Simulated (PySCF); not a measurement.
**C₆H₁₀N₂: a tour of settings**

Which settings matter for C₆H₁₀N₂ (`[H]/N=C\[C@@]1(N)C[C@@H]2C[C@@H]21`)?

The runs use PySCF 2.14.0, with density-fitted response routines of our own; the level of theory stands in each step. All values are computed, except where a source is named. Atoms are numbered from 0 throughout.

## 1. The molecule as given

18 atoms, charge 0, multiplicity 1; geometry from: GFN2-xTB.

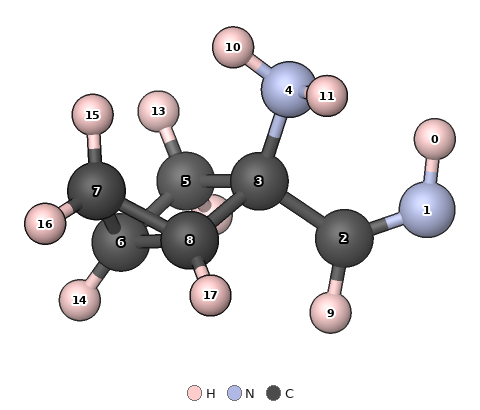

The starting geometry (hydrogen pink, nitrogen light blue, carbon dark grey), atoms numbered.

## 2. Nuclear shieldings: PBE0/pcSseg-1

Job settings and geometry (Å):

```
{"job": {"kind": "nmr", "xc": "PBE0", "basis": "pcSseg-1"}, "charge": 0, "multiplicity": 1}
H     -2.401267    -1.941912    -0.292645
N     -2.656406    -1.056172    -0.731829
C     -1.757061    -0.188255    -0.659078
C     -0.401295    -0.324981    -0.017556
N     -0.359879    -1.531520     0.776276
C      0.710771    -0.187081    -1.099327
C      1.110520     1.153054    -0.498791
C      1.534241     0.949584     0.920000
C      0.074846     1.012101     0.588580
H     -1.951915     0.776510    -1.120333
H      0.570605    -1.697281     1.140463
H     -0.999519    -1.460043     1.561271
H      0.312632    -0.126030    -2.109788
H      1.471990    -0.965512    -1.060953
H      1.384897     2.019512    -1.076486
H      1.993984     0.015714     1.213343
H      1.937490     1.808465     1.435872
H     -0.583394     1.750165     1.019323
```

Level: GIAO PBE0/pcSseg-1 NMR shielding, non-relativistic, gas phase.

The run is started by

```console
$ OMP_NUM_THREADS=1 python probes_run.py task.json out
```

This one command runs all jobs of the session in turn.

The log of the run:

```text
coarse grid: 14840 points
cycle   1  E = -343.5239656740  dE =  1.363e+00  |g| = 5.039e-01  |ddm| = 3.863e+00
cycle   2  E = -343.4806314642  dE =  4.333e-02  |g| = 6.962e-01  |ddm| = 1.191e+00
cycle   3  E = -343.5832336961  dE = -1.026e-01  |g| = 1.269e-01  |ddm| = 7.040e-01
cycle   4  E = -343.5865076651  dE = -3.274e-03  |g| = 4.753e-02  |ddm| = 1.484e-01
cycle   5  E = -343.5870014548  dE = -4.938e-04  |g| = 8.947e-03  |ddm| = 5.809e-02
cycle   6  E = -343.5870176791  dE = -1.622e-05  |g| = 2.980e-03  |ddm| = 1.303e-02
cycle   7  E = -343.5870196688  dE = -1.990e-06  |g| = 3.884e-04  |ddm| = 3.029e-03
final grid: 142952 points
cycle   8  E = -343.6315105476  dE = -7.094e-05  |g| = 9.307e-03  |ddm| = 5.746e-02
cycle   9  E = -343.6315034395  dE =  7.108e-06  |g| = 1.094e-02  |ddm| = 2.156e-02
cycle  10  E = -343.6315323188  dE = -2.888e-05  |g| = 8.769e-04  |ddm| = 1.166e-02
cycle  11  E = -343.6315324641  dE = -1.453e-07  |g| = 3.550e-04  |ddm| = 1.401e-03
cycle  12  E = -343.6315324865  dE = -2.242e-08  |g| = 1.682e-04  |ddm| = 4.349e-04
cycle  13  E = -343.6315324925  dE = -5.952e-09  |g| = 3.142e-05  |ddm| = 1.605e-04
cycle  14  E = -343.6315324927  dE = -2.248e-10  |g| = 5.820e-06  |ddm| = 3.057e-05
converged SCF energy = -343.6315324927

GIAO shielding tensors (ppm)
atom      isotropic    diamagn.    paramagn.     s11        s22        s33       span
  0 H       20.417      34.642     -14.225     10.357     21.974     28.920     18.564
  1 N      -74.820     322.652    -397.472   -396.811    -99.113    271.464    668.275
  2 C        7.898     248.900    -241.002   -113.941     27.554    110.080    224.022
  3 C      130.180     245.443    -115.262    106.383    134.479    149.678     43.295
  4 N      220.711     315.833     -95.122    183.251    204.913    273.968     90.717
  5 C      149.445     247.257     -97.812    136.233    145.648    166.454     30.221
  6 C      178.842     252.819     -73.977    151.516    167.510    217.500     65.985
  7 C      174.467     253.237     -78.770    146.911    164.069    212.421     65.510
  8 C      161.821     249.319     -87.498    121.528    149.000    214.934     93.406
  9 H       23.660      29.915      -6.255     20.432     21.913     28.635      8.203
 10 H       30.387      32.808      -2.421     22.830     30.732     37.599     14.769
 11 H       31.767      33.256      -1.488     25.630     27.270     42.401     16.771
 12 H       29.570      30.856      -1.285     26.056     27.556     35.098      9.042
 13 H       30.563      30.438       0.125     26.988     27.819     36.882      9.894
 14 H       30.283      31.813      -1.530     23.896     26.709     40.242     16.346
 15 H       31.394      32.113      -0.718     25.012     30.368     38.803     13.792
 16 H       30.913      30.622       0.291     24.908     26.658     41.173     16.265
 17 H       30.118      32.875      -2.757     24.312     26.943     39.100     14.787
```

Run time: 27 s. Hardware: 1 thread of Arm Neoverse V2, shared host; peak memory 0.84 GiB.

The references, computed at this level on geometries of the same kind, shield at (ppm): ¹H TMS 31.72, ¹³C TMS 186.9, ¹⁵N NH3 267.7. Their shielding less the atom's gives the shift. The references are single molecules in the gas phase, so shifts against H2O, NH3, PH3, H3PO4 or CFCl3 are not on the usual liquid scales and can be off by tens of ppm. Atoms listed in one row are averaged.

```csv
atoms,environment,σ (ppm),δ (ppm),δ scaled to CDCl3
C2,C=N carbon,7.9,179.0,172.8
C3,fully substituted sp3 carbon bonded to N,130.2,56.7,53.5
C5,sp3 CH2 in a ring,149.4,37.5,34.7
C8,three-membered-ring carbon,161.8,25.1,22.6
C7,three-membered-ring carbon,174.5,12.5,10.2
C6,three-membered-ring carbon,178.8,8.1,6.0
H0,hydrogen on an imine nitrogen,20.42,11.30,–
H9,hydrogen on a C=N carbon,23.66,8.06,7.70
H12,hydrogen on an sp3 CH2 in a ring,29.57,2.15,2.13
H17,hydrogen on a three-membered-ring carbon,30.12,1.60,1.61
H14,hydrogen on a three-membered-ring carbon,30.28,1.43,1.46
H13,hydrogen on an sp3 CH2 in a ring,30.56,1.15,1.19
H16,hydrogen on a three-membered-ring carbon,30.91,0.80,0.86
"H10, H11",hydrogen on an amine nitrogen,31.08,0.64,–
H15,hydrogen on a three-membered-ring carbon,31.39,0.32,0.41
N1,imine nitrogen,-74.8,342.5,–
N4,amine nitrogen,220.7,47.0,–
```

The scaled column applies a straight-line fit of computed shieldings to shifts measured in CDCl3 (root-mean-square error 0.16 ppm for H, 1.9 ppm for C).

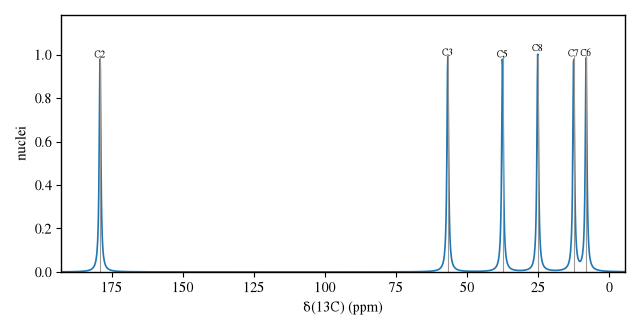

¹³C lines at the computed shifts, without couplings. Lines are broadened to a width of 0.68 ppm (Lorentzian).

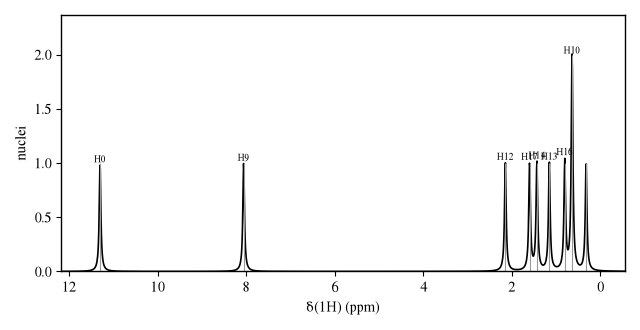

¹H lines at the computed shifts, without couplings. Lines are broadened to a width of 0.04 ppm (Lorentzian).

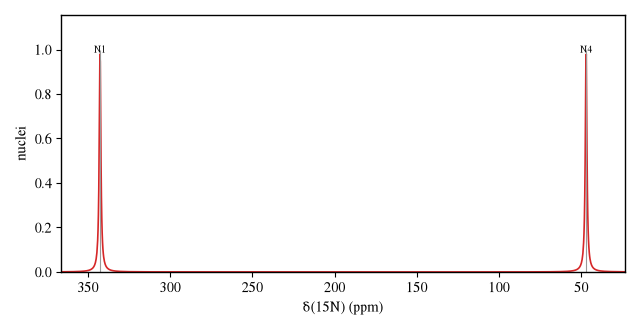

¹⁵N lines at the computed shifts, without couplings. Lines are broadened to a width of 1 ppm (Lorentzian).

Charges from the same density, by scheme (e):

```csv
atoms,Mulliken,IAO,Hirshfeld,ESP fit
N1,-0.32,-0.43,-0.24,-0.77
C2,0.15,0.03,0.04,0.37
C3,-0.28,0.10,0.06,0.46
N4,-0.39,-0.57,-0.23,-1.10
C5,0.00,-0.27,-0.07,-0.29
C6,-0.23,-0.14,-0.04,-0.07
C7,-0.12,-0.29,-0.09,-0.36
C8,-0.08,-0.17,-0.06,-0.26
```

Hirshfeld charges:

H0 0.09; N1 -0.24; C2 0.04; C3 0.06; N4 -0.23; C5 -0.07; C6 -0.04; C7 -0.09; C8 -0.06; H9 0.04; H10 0.11; H11 0.11; H12 0.05; H13 0.04; H14 0.05; H15 0.04; H16 0.05; H17 0.04

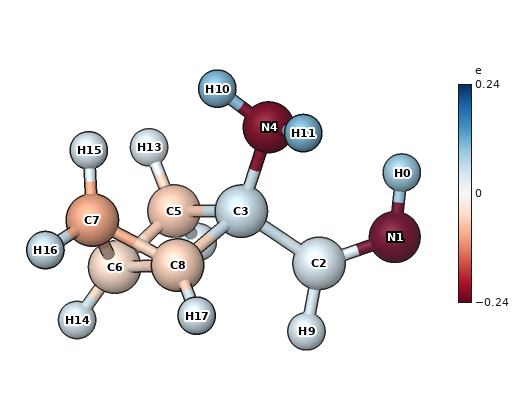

Hirshfeld charges, as colours on the atoms.

Mayer bond orders: N1–C2 2.11, C2–C3 0.94, C3–N4 1.04, C3–C5 0.94, C5–C6 1.01, C6–C7 0.96, C7–C8 0.96, C8–C3 0.92, C8–C6 0.88.

Ring of atoms C3, C5, C6, C8: NICS(0) -8.7, NICS(1) -3.6, NICS(1)zz -0.1 ppm (means of both faces; NICS(1) differs between them: -6.5 and -0.7). The ring holds saturated atoms, so no π current runs round it: these values come from its σ bonds, any local π bonds and neighbouring rings, and say nothing of aromaticity.

Ring of atoms C6, C7, C8: NICS(0) -42.8, NICS(1) -8.1, NICS(1)zz -23.2 ppm (means of both faces; NICS(1) differs between them: -9.6 and -6.7). The ring holds saturated atoms, so no π current runs round it: these values come from its σ bonds, any local π bonds and neighbouring rings, and say nothing of aromaticity.

The two faces differ (NICS(1)zz -26.2 and -20.1 ppm, in the same order).

In rings of three or four atoms NICS is ruled by the nearby σ bonds, so it says little on aromaticity.

## 3. Ultraviolet spectrum: PBE0/def2-SVPD

Same as in step 2 but for these lines:

```diff
@@ -1,2 +1,2 @@
-{"job": {"kind": "nmr", "xc": "PBE0", "basis": "pcSseg-1"}, "charge": 0, "multiplicity": 1}
+{"job": {"kind": "uv", "xc": "PBE0", "basis": "def2-SVPD", "nstates": 6, "ntriplets": 2}, "charge": 0, "multiplicity": 1}
 H     -2.401267    -1.941912    -0.292645
```

With the program's defaults for keys left out, this is: TDDFT PBE0/def2-SVPD, vertical, gas phase, core orbitals frozen in the response.

The log of the run:

```text
coarse grid: 14840 points
cycle   1  E = -343.3482769537  dE =  1.282e+00  |g| = 4.839e-01  |ddm| = 8.784e+00
cycle   2  E = -343.3017170014  dE =  4.656e-02  |g| = 6.862e-01  |ddm| = 4.963e+00
cycle   3  E = -343.4051637004  dE = -1.034e-01  |g| = 1.199e-01  |ddm| = 3.395e+00
cycle   4  E = -343.4081772612  dE = -3.014e-03  |g| = 4.479e-02  |ddm| = 4.234e-01
cycle   5  E = -343.4086292384  dE = -4.520e-04  |g| = 9.237e-03  |ddm| = 1.719e-01
cycle   6  E = -343.4086475625  dE = -1.832e-05  |g| = 2.979e-03  |ddm| = 4.343e-02
cycle   7  E = -343.4086496098  dE = -2.047e-06  |g| = 4.702e-04  |ddm| = 1.283e-02
final grid: 142952 points
cycle   8  E = -343.4520691625  dE = -7.926e-05  |g| = 9.003e-03  |ddm| = 3.120e-01
cycle   9  E = -343.4520616436  dE =  7.519e-06  |g| = 1.068e-02  |ddm| = 6.917e-02
cycle  10  E = -343.4520903954  dE = -2.875e-05  |g| = 8.237e-04  |ddm| = 3.293e-02
cycle  11  E = -343.4520905317  dE = -1.363e-07  |g| = 3.366e-04  |ddm| = 4.680e-03
cycle  12  E = -343.4520905528  dE = -2.112e-08  |g| = 1.624e-04  |ddm| = 1.616e-03
cycle  13  E = -343.4520905584  dE = -5.570e-09  |g| = 3.872e-05  |ddm| = 5.794e-04
cycle  14  E = -343.4520905588  dE = -3.540e-10  |g| = 5.012e-06  |ddm| = 1.299e-04
converged SCF energy = -343.4520905588

Static polarisability (au): isotropic 80.519, principal 69.792 75.017 96.748

Singlet excitations
state   eV       nm        f      main configurations
  1   5.1877    239.0   0.00250   H->L 0.91
  2   5.9292    209.1   0.01313   H-1->L 0.93
  3   6.5332    189.8   0.02176   H-1->L+1 0.83
  4   6.7926    182.5   0.00265   H->L+1 0.84
  5   6.9357    178.8   0.04152   H-2->L 0.92
  6   7.2258    171.6   0.01784   H->L+2 0.51, H-1->L+2 0.38

Triplet excitations (Tamm-Dancoff, eV): 4.3442 5.1824
```

It took 37 s on 1 thread of Arm Neoverse V2, shared host; peak memory 0.95 GiB.

The orbitals next to the gap, with their largest atomic shares:

```csv
orbital,eV,atoms
HOMO−3,-8.75,"C7 32 %, C6 18 %, C8 14 %"
HOMO−2,-8.05,"C8 23 %, C6 20 %, C5 12 %"
HOMO−1,-7.24,"N4 54 %, C8 11 %, C3 8 %"
HOMO,-7.17,"N1 50 %, C2 14 %, C3 10 %"
LUMO,-0.02,"N1 35 %, C2 34 %, H9 6 %"
LUMO+1,0.61,"C7 13 %, H10 13 %, H11 10 %"
LUMO+2,1.01,"H14 20 %, C6 17 %, H17 9 %"
```

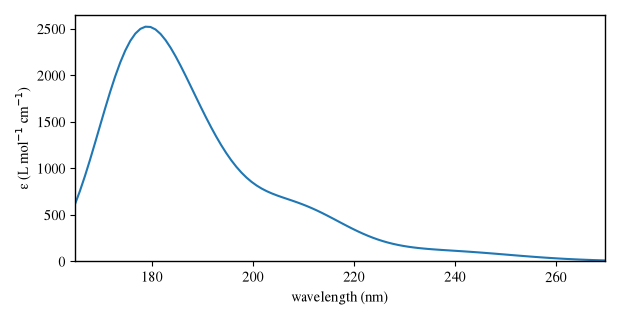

Absorption spectrum: each of the 6 states is a Gaussian band of 0.4 eV half-width at 1/e. Beyond the last state computed it falls off for lack of states.

Further results of this job:

```csv
property,computed
dipole moment (D),3.44
polarisability (Å³),11.93
HOMO–LUMO gap (eV),7.15
−ε(HOMO) (eV),7.17
```

(Part 1 of 2 ends here.)
